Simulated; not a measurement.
# I(V) of Au(100) / 3.5 Å vacuum / V(100)

Aim: the current through Au(100) / 3.5 Å vacuum / V(100) against voltage, with the density solved under bias.

Program: an electronic-structure code. Level of theory: plane-wave DFT, LDA, PAW files; density and current solved under bias between two reservoirs (Landauer), atoms on ideal sites; PAW set soft_1. Results are calculated unless marked as measured.

### Step 1. Starting point

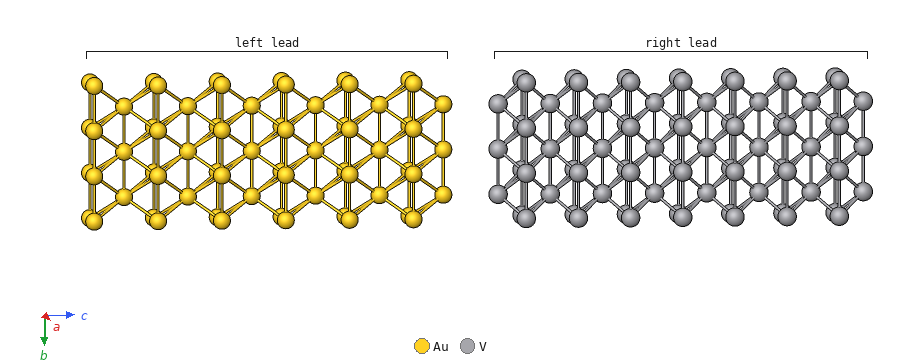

Start, viewed from the side, with the c axis across the page; gold yellow, vanadium grey. 1×3×1 cells are drawn. Some periodic images of atoms are drawn too.

The cell holds 27 atoms: 12 Au and 15 V. Its edges and angles: a = 2.884 Å, b = 2.884 Å, c = 63.254 Å, α = 90.0°, β = 90.0°, γ = 90.0°. It derives from Au and V. Regions: left lead, 12 atoms (12 Au); right lead, 15 atoms (15 V). Vacuum lies along c.

### Step 2. Under bias

The density is solved on a 7×7 mesh with one point along the slab's normal, since vacuum closes the cell; the transmission takes a finer 20×20 mesh, because tunnelling weighs small parts of the zone. The current is taken at 300 K, and the energy step of 0.036 eV resolves that Fermi function; the density is filled with the wider smearing of 0.1 eV, which the coarser mesh needs. The outer part of each lead acts as a reservoir. Both signs of the bias are run because the two electrodes differ.

The input, input.yaml:

```yaml
crystal:
  lattice:
    - [2.8837582304, 0.0, 0.0]
    - [0.0, 2.8837582304, 0.0]
    - [0.0, 0.0, 63.2535202537]
  atoms:
    - { symbol: Au, position: [0.0, 0.0, 0.1106657775] }
    - { symbol: Au, position: [0.5, 0.5, 0.1429031138] }
    - { symbol: Au, position: [0.0, 0.0, 0.17514045] }
    - { symbol: Au, position: [0.5, 0.5, 0.2073777862] }
    - { symbol: Au, position: [0.0, 0.0, 0.2396151224] }
    - { symbol: Au, position: [0.5, 0.5, 0.2718524587] }
    - { symbol: Au, position: [0.0, 0.0, 0.3040897949] }
    - { symbol: Au, position: [0.5, 0.5, 0.3363271311] }
    - { symbol: Au, position: [0.0, 0.0, 0.3685644673] }
    - { symbol: Au, position: [0.5, 0.5, 0.4008018036] }
    - { symbol: Au, position: [0.0, 0.0, 0.4330391398] }
    - { symbol: Au, position: [0.5, 0.5, 0.465276476] }
    - { symbol: V, position: [0.5, 0.5, 0.5206093648] }
    - { symbol: V, position: [0.0, 0.0, 0.5469468546] }
    - { symbol: V, position: [0.5, 0.5, 0.5732843445] }
    - { symbol: V, position: [0.0, 0.0, 0.5996218343] }
    - { symbol: V, position: [0.5, 0.5, 0.6259593241] }
    - { symbol: V, position: [0.0, 0.0, 0.652296814] }
    - { symbol: V, position: [0.5, 0.5, 0.6786343038] }
    - { symbol: V, position: [0.0, 0.0, 0.7049717936] }
    - { symbol: V, position: [0.5, 0.5, 0.7313092835] }
    - { symbol: V, position: [0.0, 0.0, 0.7576467733] }
    - { symbol: V, position: [0.5, 0.5, 0.7839842631] }
    - { symbol: V, position: [0.0, 0.0, 0.810321753] }
    - { symbol: V, position: [0.5, 0.5, 0.8366592428] }
    - { symbol: V, position: [0.0, 0.0, 0.8629967326] }
    - { symbol: V, position: [0.5, 0.5, 0.8893342225] }
kpoints:
  mp_grid: { grid: [7, 7, 1] }
hamiltonian:
  xc: lda
  pseudopotentials: { kind: paw, paw: { folder: soft_1 }, xc_functional: pbe }
scf:
  occupations: { method: fermi_dirac, width: 0.1 }
  max_iter: 80
output:
  current_voltage:
    leads: [[5, 7], [18, 20]]
    bias: [0.5, -0.5, 1.0, -1.0]
    kmesh: [20, 20]
    de: 0.036
    electrode_ends: [11, 12]
  write_potential: true
  write_density: true
  volumetric_format: npy
  elf: true
```

Launch:

```
$ dft run input.yaml --threads 4 --pin off --max-ram 15360MiB --backend cpu --events-out ev --progress --plain --runs-dir out
```

Numbers of over 12 decimals in the logs are rounded to 6 here.

Log:

```text
Engine: dft, aarch64-unknown-linux-gnu
Pseudopotentials: kind: paw
Pseudopotential: Au, paw, valence charge 19, recommended cutoff 420 eV (normal), soft_1/Au.paw
Pseudopotential: V, paw, valence charge 13, recommended cutoff 420 eV (normal), soft_1/V.paw
Functional definition: SPW92
  exchange = slater_x
  correlation = pw_c
Crystal: 27 atoms, lattice volume = 526.020 Å³
Basis set: ecut = 420 eV, 10239 PW (Γ)
Bands: 254, of which v1, the nominal top of the filled ones, is band 212 counted from 1 (211 counted from 0)
Symmetry: 8 space group operations
Space group: P4mm (ITA 99), of the structure as read, at distance tolerance 8.1e-5 Å
k-points: 10 of 49
Non-local potential: Au, projectors of the file, l = 0: 3, l = 1: 2, l = 2: 2, l = 3: 1
Non-local potential: V, projectors of the file, l = 0: 3, l = 1: 2, l = 2: 3, l = 3: 1
PAW form: soft (Blöchl's): semilocal exchange-correlation on the pseudo side does not see the compensation charge
PAW frozen core: Au, regenerated for the run's functional, and the local potential with it (the file was generated under x = pbe(κ = 0.804, μ = 0.219515), c = pbe(β = 0.066725))
PAW frozen core: V, regenerated for the run's functional, and the local potential with it (the file was generated under x = pbe(κ = 0.804, μ = 0.219515), c = pbe(β = 0.066725))
PAW one-centre angular grid: Au, 590 points (default); XC on 64 Gauss nodes
PAW one-centre angular grid: V, 590 points (default); XC on 64 Gauss nodes
Initial density: superposition of atomic densities (neutral atoms: chi_scale 0, normalization atom)
Initial wavefunctions: pseudopotential atomic-orbital guess
Functional: x = slater, c = lda
SCF iter   1: F=—  HF=-197410.189179 eV  |F-HF|=—  |Δ(HF+E_count)|=         —  Δρ=3.71e-1  dr2=1.71e5  ethr=3.10e-3  ⟨swp⟩=6.8  Hψ=9229  notcnv=0
preconditioner: auto → LDOS  [metal: Δε(μ)=0.012 eV  Ē_g=3.598 eV  σ=0.100 eV  W_gap=0.03  n_scr=168 (ndim 8)  ℏωp=23.3 eV  f_vac=0.180  D(μ)=51.32/eV (n_scr^D=604)  β→1.0]
SCF iter   2: F=—  HF=-197347.620597 eV  |F-HF|=—  |Δ(HF+E_count)|=    6.26e1  Δρ=2.16e-1  dr2=1.31e3  ethr=3.10e-3  ⟨swp⟩=4.1  Hψ=7019  notcnv=0  defer=1
SCF iter   3: F=—  HF=-197299.873556 eV  |F-HF|=—  |Δ(HF+E_count)|=    4.77e1  Δρ=5.48e-2  dr2=6.19e2  ethr=3.10e-3  ⟨swp⟩=3.1  Hψ=6721  notcnv=0  defer=3
SCF iter   4: F=—  HF=-197298.672061 eV  |F-HF|=—  |Δ(HF+E_count)|=    1.20e0  Δρ=2.83e-2  dr2=2.78e2  ethr=3.10e-3  ⟨swp⟩=2.6  Hψ=3096  notcnv=0  defer=3
SCF iter   5: F=—  HF=-197298.043387 eV  |F-HF|=—  |Δ(HF+E_count)|=   6.29e-1  Δρ=1.17e-2  dr2=8.75e1  ethr=3.10e-3  ⟨swp⟩=3.4  Hψ=3342  notcnv=0  defer=5
SCF iter   6: F=—  HF=-197297.893761 eV  |F-HF|=—  |Δ(HF+E_count)|=   1.50e-1  Δρ=7.38e-3  dr2=3.90e1  ethr=3.10e-3  ⟨swp⟩=2.0  Hψ=2760  notcnv=0  defer=5
[...]
bias -1 V, iteration  8: dr2 1.88e-6 eV, mean Fermi level 13.0499 eV
bias -1 V, iteration  9: dr2 2.95e-7 eV, mean Fermi level 13.0499 eV
bias -1 V, iteration 10: dr2 1.96e-8 eV, mean Fermi level 13.0499 eV
transmission: 205 of 2046 steps passed
transmission: 414 of 2046 steps passed
[...]
transmission: 2046 of 2046 steps passed
WARN: The output density's exchange-correlation potential varies sharply where the density is thin. Do not read a vacuum level from v_tot or v_xc, or from such a field of the output density. On a cell that repeats whose density bears no net charge and no dipole along the vacuum's axis use v_es (v_loc + v_h of the components); under efield.dipole_correction with no amplitude use v_es + v_field, which holds any externa [...]
SCF converged after 14 iterations
Free energy (F): -197297.757225 eV
Harris-Foulkes:  -197297.757225 eV  (|F-HF|=2.66e-8)
Internal energy: -197296.825137 eV  (E = F + TS)
E sigma→0 (E₀):  -197297.291181 eV
Entropy (-TS):   -0.932088 eV (-34.522 meV/atom)
Fermi energy:    13.053733 eV
--- Per-component energies (eV) ---
  E_band       = -7011.200990
  E_kinetic    = 11350.042888
  E_local      = -757974.989021  (includes V_loc(G=0)·N_el)
  E_nonlocal   = 2552.537030
  E_hartree    = 375182.801211
  E_xc         = -4272.411296
  E_vxc        = -5300.164747  (∫ρ·V_xc dr)
  E_paw        = -129478.085507  (= ΣΔE_a)
  E_vpaw       = -8004.341155  (= ΣTr[D̂ρ^β])
  E_aug_tail   = 0.032388  (compensation charges beyond the density's cutoff)
  E_ewald      = 305331.781965
  E_core_change = 11.465204  (= ΣΔE_core)
  E_smearing   = -0.932088  (= −TS)
  E_closure    = -0.000000  (closes the sum)
  Σ components = -197297.757225   (vs F -197297.757225, Δ=0.00e0)
--- Band table (eV; the first three rows and the last of 10) ---
  k-point 0: bands = [... 208 lower, 13.1552, 13.2158, 13.2158, 13.2921, 13.3170, 13.3170, 13.3468, 13.4587, ... 38 higher]
  k-point 1: bands = [... 208 lower, 13.1606, 13.1677, 13.2013, 13.2166, 13.2236, 13.2745, 13.2846, 13.4198, ... 38 higher]
  k-point 2: bands = [... 208 lower, 12.8467, 12.8648, 12.8999, 12.9628, 12.9828, 13.1589, 13.1858, 13.4119, ... 38 higher]
  k-point 9: bands = [... 208 lower, 13.5859, 13.9031, 13.9582, 14.2153, 14.2850, 14.4749, 14.5331, 14.5941, ... 38 higher]
--- Current–voltage curve ---
  leads      : [5, 7] from 7.00 to 29.43 and [18, 20] from 32.93 to 56.25 Å, reservoirs outside 21.27 and 41.41
  electrodes : end at 29.43 and 32.93 Å
  density    : 331 bands, filled at a thermal energy of 1.000e-1 eV; current at 300 K
  bias (V)   current (A)   every other point   every other energy   edges, levels   drop (V)   electrons moved   misfit (meV)   iterations
        +0      0.0000e0            0.0000e0             0.0000e0        0.0000e0     +0.000            0.00e0          149.4   7
      +0.5     8.7735e-6           8.4463e-6            8.7828e-6       1.5746e-8     +0.426           6.14e-3          142.0   9
      -0.5    -9.1291e-6          -7.9520e-6           -9.0989e-6       3.0208e-7     -0.414          -5.63e-3          142.9   8
        +1     1.5166e-5           1.4430e-5            1.5183e-5       1.7475e-7     +0.866           6.61e-3          129.4   10
        -1    -1.4633e-5          -1.3645e-5           -1.4563e-5       2.8176e-7     -0.825          -1.06e-2          131.9   10
  At 0 V the conductance is 2.0626e-5 S, 2.4803e14 S/m².
```

It took 22 min on 4 threads of Arm Neoverse V2, shared host; peak memory 4.4 GiB; 79 min of CPU time.

This run has no spin polarisation, although V can carry a moment.

This step gave:

- free energy: -197297.7572 eV
- energy at zero smearing: -197297.2912 eV
- Fermi energy: 13.05 eV
- conductance at 0 V: 2.48e14 S/m²
- conductance at 0 V per cell: 0.2662 G₀
- current at 0.5 V: 8.77e-6 A
- voltage drop at 0.5 V: 0.4261 V
- current at -0.5 V: -9.13e-6 A
- voltage drop at -0.5 V: -0.4137 V
- current at 1 V: 1.52e-5 A
- voltage drop at 1 V: 0.8665 V
- current at -1 V: -1.46e-5 A
- voltage drop at -1 V: -0.8254 V
- cell area: 8.316 Å²
- I/V at the lowest positive bias, per cell: 0.2265 G₀

Cell area 8.316 Å². The current through one cell, I by bias:

```tsv
bias (V)	current through one cell, I (μA)
-1.000	-14.6
-0.500	-9.13
0.000	0
0.500	8.77
1.000	15.2
```

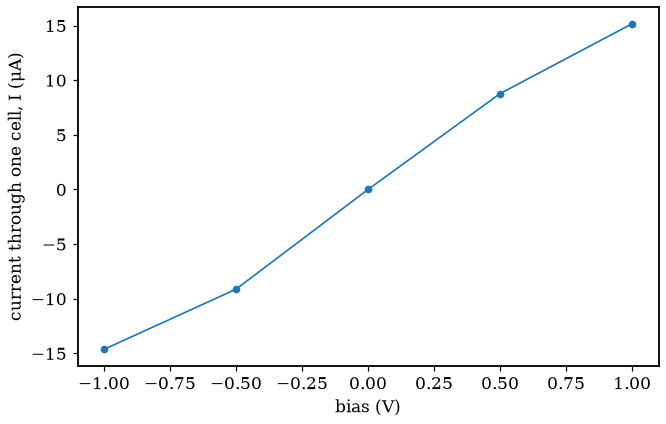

Current through one cell, I, plotted against bias.

Curves for up to five of the biases; the window between the two Fermi levels is ±V/2. Transmission per spin, zone mean against energy, zero at the mean Fermi level; read off at these points:

```tsv
energy (eV)	0 V	0.5 V	-0.5 V	1 V	-1 V
-0.60	-	-	-	0.276	0.0996
-0.40	-	0.282	0.178	0.289	0.119
-0.36	-	0.272	0.178	0.290	0.107
-0.20	0.273	0.283	0.198	0.251	0.170
0.00	0.272	0.232	0.237	0.157	0.200
0.20	0.201	0.180	0.267	0.163	0.216
0.40	-	0.162	0.199	0.126	0.242
0.60	-	-	-	0.123	0.195
```

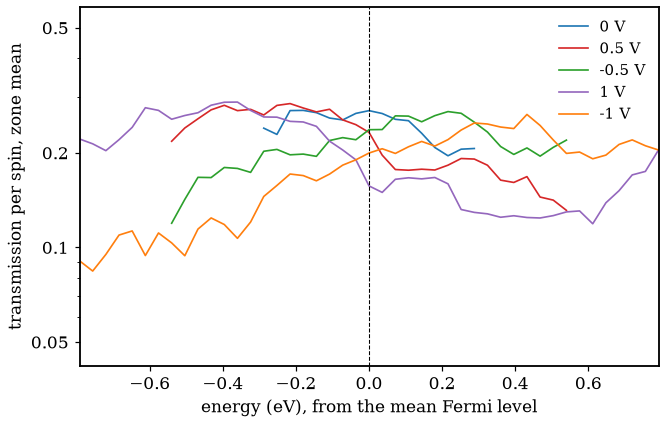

Transmission per spin, zone mean against energy.

Table of open channels of the leads at 0 V, zone mean by energy, zero at the Fermi level:

```tsv
energy (eV)	channels left	channels right
-0.288	0.902	1.95
-0.252	0.892	1.68
-0.216	0.912	1.97
-0.180	0.912	1.91
-0.144	0.932	1.99
-0.108	0.932	1.95
-0.072	0.932	1.91
-0.036	0.953	2.01
0.000	0.953	1.91
0.036	0.953	1.84
0.072	0.922	1.80
0.108	0.953	1.79
0.144	0.963	1.79
0.180	0.963	1.67
0.216	0.963	1.63
0.252	0.963	1.52
0.288	0.983	1.52
```

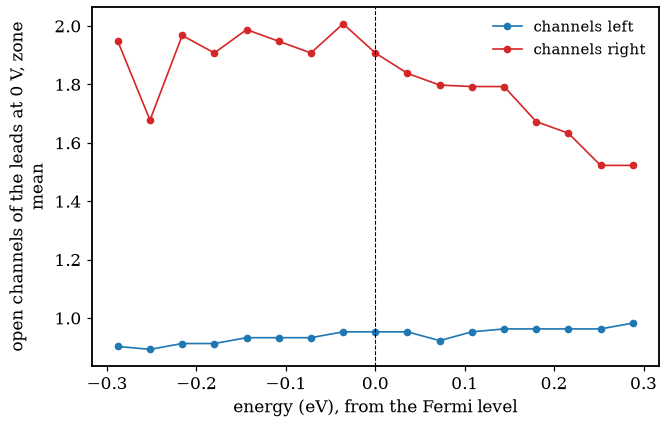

Open channels of the leads at 0 V, zone mean against energy.

Hartree potential energy less that at 0 V, planar mean against z:

```tsv
z (Å)	0.5 V (eV)	-0.5 V (eV)	1 V (eV)	-1 V (eV)
10	0.246	-0.250	0.485	-0.501
20	0.210	-0.204	0.419	-0.409
30	0.192	-0.188	0.380	-0.382
40	-0.213	0.214	-0.432	0.433
50	-0.240	0.240	-0.483	0.482
60	-0.164	0.162	-0.332	0.327
```

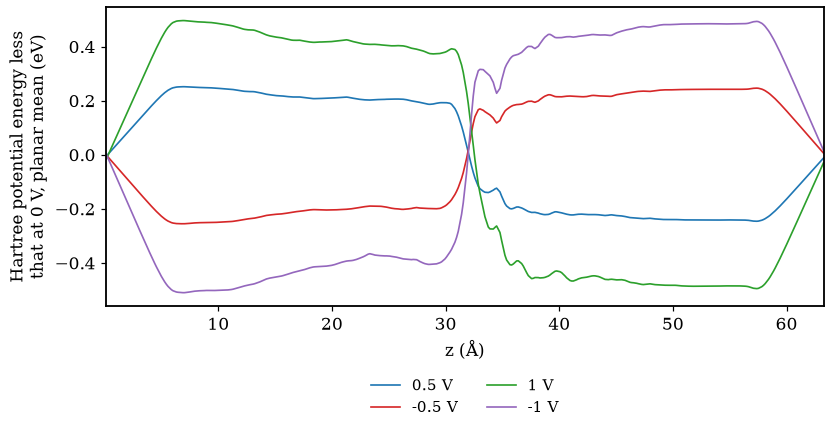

Hartree potential energy less that at 0 V, planar mean, plotted against z.

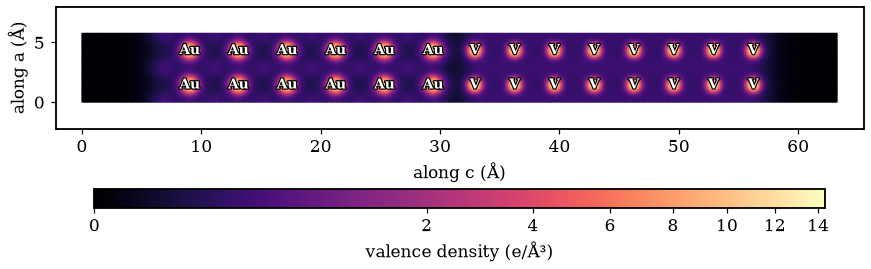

Valence density in the ca plane at fractional y = 0.500, with atoms of Au and V within 0.2 Å of it. It is the smooth field of the valence electrons, not physical close to the nuclei. The colour scale is stretched toward low values.

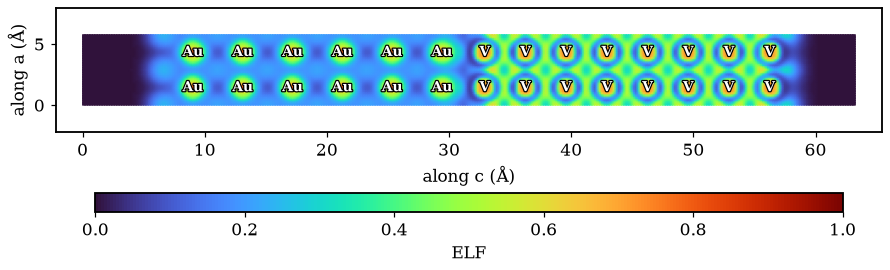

ELF in the ca plane at fractional y = 0.500, with atoms of Au and V within 0.2 Å of it. It is the smooth field of the valence electrons, not physical close to the nuclei.

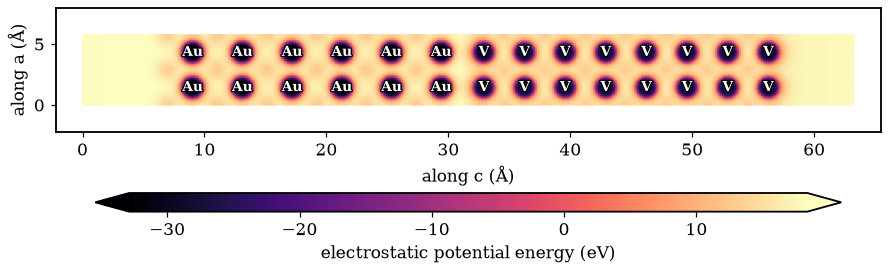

Electrostatic potential energy in the ca plane at fractional y = 0.500, with atoms of Au and V within 0.2 Å of it. With pseudopotentials it is smooth inside the atoms' cores, unlike the true potential.

The biased cycles converged, and the potential of a lead differs from one period to the next by at most 149 meV, more than the few hundredths of an eV wanted.

By hand: at 1 V the transmission averages 0.196 per spin between −V/2 and V/2, so I ≈ G0 T V = 7.748×10⁻⁵ S × 0.196 × 1 V = 1.5e-5 A, against 1.5e-5 A from the program's sum.

### Step 3. Differences of the sweep

This step: plane-wave DFT, LDA, PAW files; density and current solved under bias between two reservoirs (Landauer), differences of the sweep; PAW set soft_1.

Table of dI/dV by differences by bias:

```tsv
bias (V)	dI/dV by differences (G0 a cell)
-0.750	0.142
-0.250	0.236
0.250	0.226
0.750	0.165
```

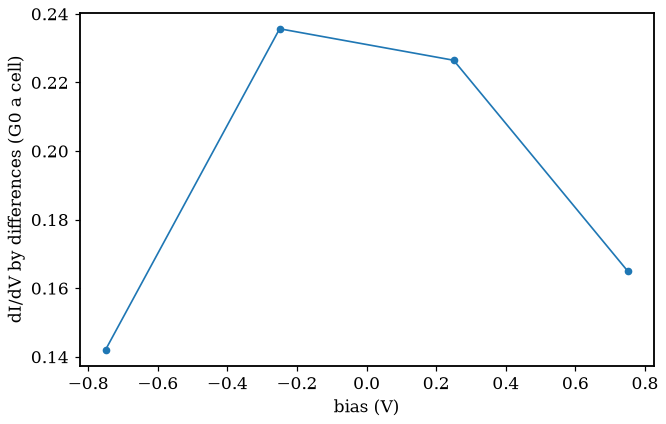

dI/dV by differences, plotted against bias.

Rectification, by row:

```tsv
|V| (V)	I(+V) / |I(-V)|
0.5	0.961
1	1.036
```

### Step 4. What came out

```
conductance at 0 V        : 2.5e14 S/m²
current density at -1 V   : -1.76e14 A/m²
current density at -0.5 V : -1.10e14 A/m²
current density at 0.5 V  : 1.06e14 A/m²
current density at 1 V    : 1.82e14 A/m²
voltage drop at 1 V       : 0.866 V
```

In words: The junction passes 1.8e14 A/m² at 1 V and has a conductance of 2.5e14 S/m² at 0 V. With 0.27 G0 per surface cell the junction lies between tunnelling and contact. 86.6 % of the bias falls between the cuts in the two leads at 1 V, the rest at the reservoirs. From 0.5 to 1 V in size, I/V changes by a factor of 0.86 on the positive branch (near linear) and 0.80 on the negative one (sublinear). At ±1 V the two directions differ by 3.6 % (5.8 % on the half mesh), too little to show a rectification. The leads' potential fails to repeat by up to 149 meV, more than the few hundredths of an eV wanted. On every other k-point the current differs by up to 13 % (at -0.5 V), so the mesh isn't converged. Spin-orbit coupling is left out, which matters for Au. V(100) is compressed by 4.7 % in plane to fit Au(100), at its own atomic volume.

[Logs are printed without paths, hosts, clocks, repeated set-up lines and the standing remarks that a program may print on its own settings, such as how far it seeks lower states.]

[Hosts, paths, dates, database ids (printed as entryN), source tags and the programs' standing remarks are cut or masked in the printed files.]
